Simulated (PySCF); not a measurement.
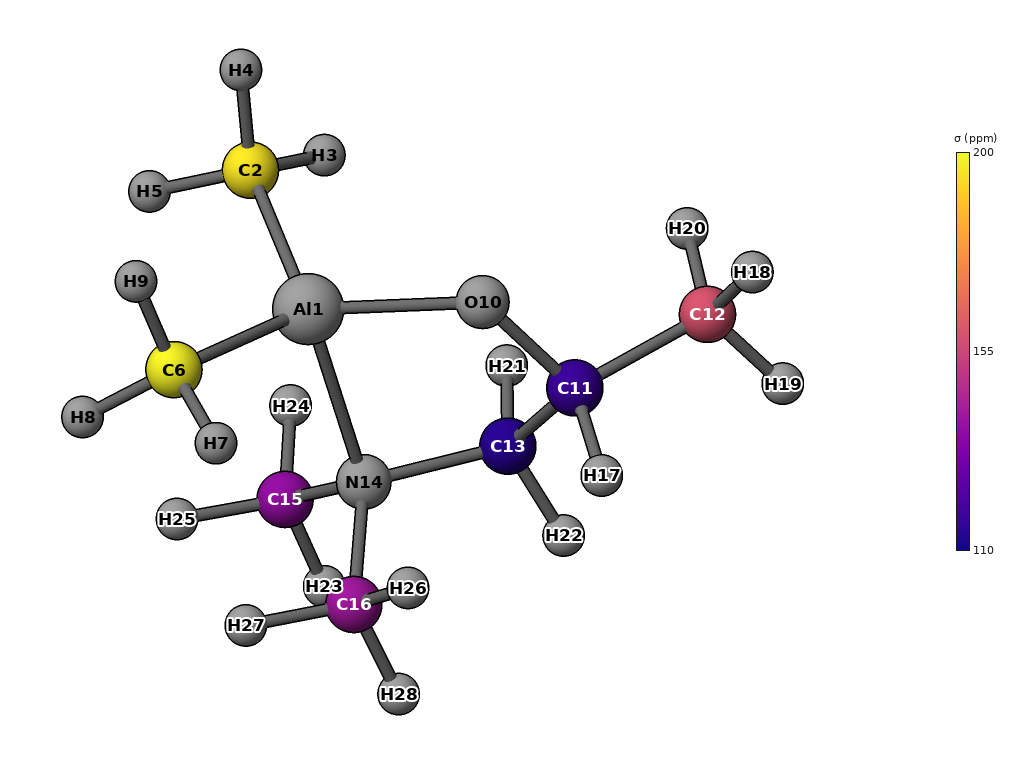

Atoms are coloured by their isotropic NMR shieldings (C only, the others grey). The computed structure is the end point of a PBE0-D3(BJ)/def2-SVP optimisation. No frequency run is at hand to confirm it as a minimum. Method: GIAO PBE0/pcSseg-1 (pcSseg-2 on Al) NMR shielding, non-relativistic, gas phase (PySCF 2.14.0).

Question: Which C atom is the most shielded (lowest chemical shift)?

Answer: C6 (198.0 ppm).

Question: Which C atom is the least shielded (highest chemical shift)?

Answer: C13 (114.5 ppm).

Question: How wide is the range of C shifts?

Answer: 83.5 ppm.

Give the isotropic NMR shieldings of the C atoms atom by atom.

```
atom  σ (ppm)
  C2    195.5
  C6    198.0
 C11    117.8
 C12    159.2
 C13    114.5
 C15    137.8
 C16    141.1
```

Time and hardware: the PBE0/pcSseg-1 Al:pcSseg-2 NMR shielding run behind this (28 atoms in its input) took 78 s of wall time on 2 threads of Intel Xeon Platinum 8259CL, with a peak memory of 2.2 GiB. The host was shared with other jobs.
